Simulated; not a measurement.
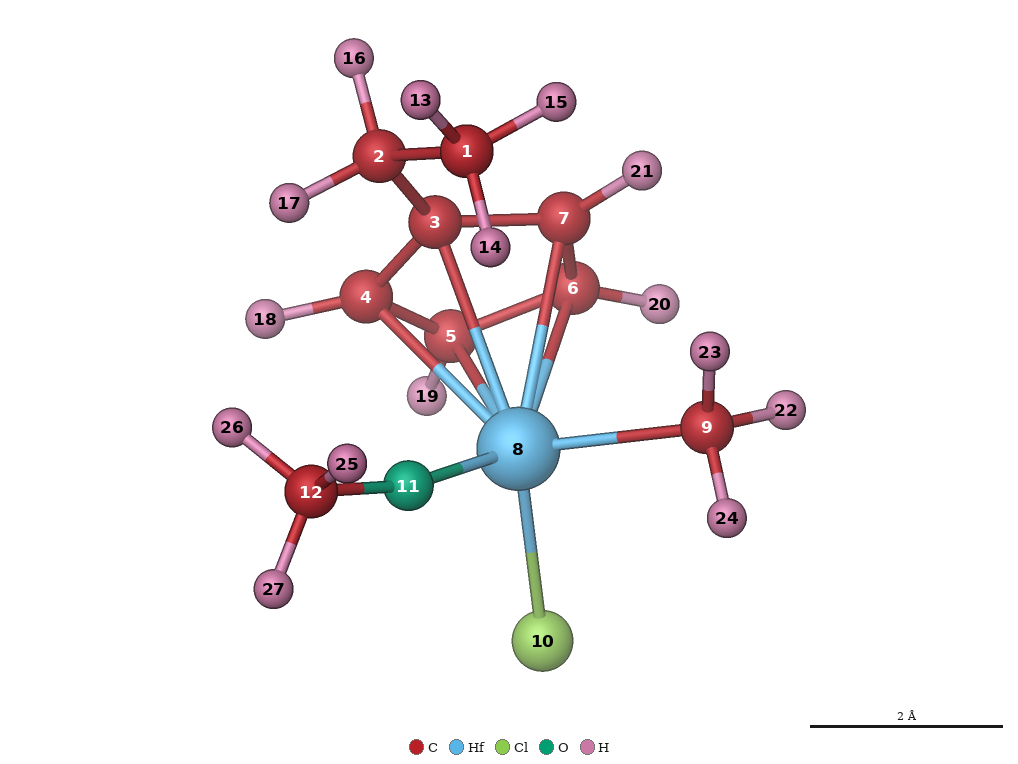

Orthographic view. Depth is shown by fading: the farther an atom, the more it takes the colour of the background. The species is neutral and a spin singlet. The computed structure is the end point of a PBE0-D4/def2-TZVP optimisation. No frequency run is at hand to confirm it as a minimum.

List the bonded neighbours of every atom.

C1: C2, H13, H14, H15
C2: C1, C3, H16, H17
C3: C2, C4, C7, Hf8
C4: C3, C5, Hf8, H18
C5: C4, C6, Hf8, H19
C6: C5, C7, Hf8, H20
C7: C3, C6, Hf8, H21
Hf8: C3, C4, C5, C6, C7, C9, Cl10, O11
C9: Hf8, H22, H23, H24
Cl10: Hf8
O11: Hf8, C12
C12: O11, H25, H26, H27
(terminal hydrogens appear only as neighbours)

Run time: the PBE0-D4/def2-TZVP relaxation behind this (27 atoms in its input) took 64 s of wall time on one NVIDIA H100 GPU, with 11 threads of AMD EPYC 7R13. The host was shared, and the program was a development build.
